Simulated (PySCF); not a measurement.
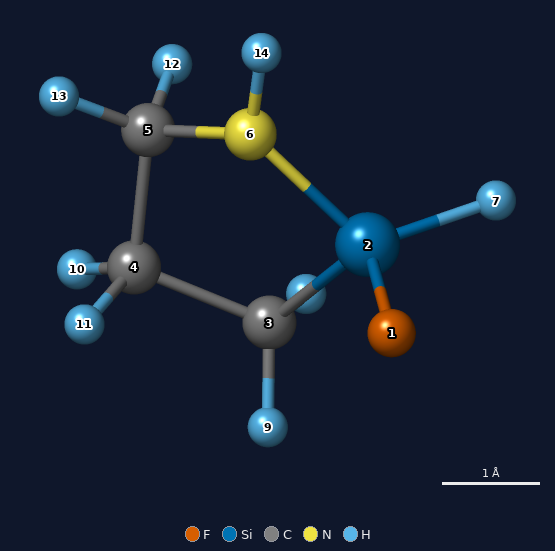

**Figure 1.** The structure (ball-and-stick view, seen at a tilt; atoms are numbered from 1 in the order of the input).

# Run report: C3H8FNSi, NMR shielding calculation

The run: NMR shielding calculation of C3H8FNSi. Method and program: GIAO PW91/aug-pcSseg-1 NMR shielding, non-relativistic, gas phase (PySCF 2.14.0).

The run did not end well. The geometry comes from this level: GFN2-xTB.

**Input**
```
{"job": {"kind": "nmr", "xc": "PW91", "basis": "aug-pcSseg-1", "pop": false, "scf": {"max_cycle": 3, "aux": "def2-universal-jfit"}}, "charge": 0, "multiplicity": 1}
F      0.740573     2.302826     1.346888
Si     0.416459     1.474945    -0.003142
C      1.275571    -0.208507    -0.147260
C      0.191997    -1.206188     0.273925
C     -1.158088    -0.651582    -0.178486
N     -1.132393     0.767204     0.128862
H      0.673822     2.436178    -1.063058
H      1.569810    -0.394073    -1.179911
H      2.167827    -0.322449     0.463631
H      0.363239    -2.201302    -0.138566
H      0.184775    -1.280893     1.361969
H     -1.299502    -0.825494    -1.254771
H     -1.983059    -1.132530     0.355046
H     -2.011709     1.241393     0.012707
```

The first line tells a small driver script what to run in PySCF; the rest is the geometry in Å.

Hardware: 1 CPU thread, shared host.

Command:
```bash
OMP_NUM_THREADS=1 python <driver script> task.json out
```

**Log**
```
final grid: 111128 points
cycle   1  E = -563.0305232903  dE =  5.571e-01  |g| = 8.300e-01  |ddm| = 6.023e+00
cycle   2  E = -562.6045589846  dE =  4.260e-01  |g| = 1.677e+00  |ddm| = 3.337e+00
cycle   3  E = -563.1704898896  dE = -5.659e-01  |g| = 1.403e-01  |ddm| = 2.615e+00
SCF not converged, last energy = -563.1704898896
```

**Outcome**

```csv
quantity,value
outcome,not converged
total energy,−563.170490 hartree
HOMO,−5.98 eV
LUMO,−0.82 eV
dipole moment,2.54 D
wall time,6.5 s
peak memory,0.52 GiB
```

Some settings of this run were drawn to be unusual or wrong. The run did not converge. At least one of its steps failed, so the values that rest on that step are not results.

Hardware used: one thread of Arm Neoverse V2. The machine was shared with other jobs.
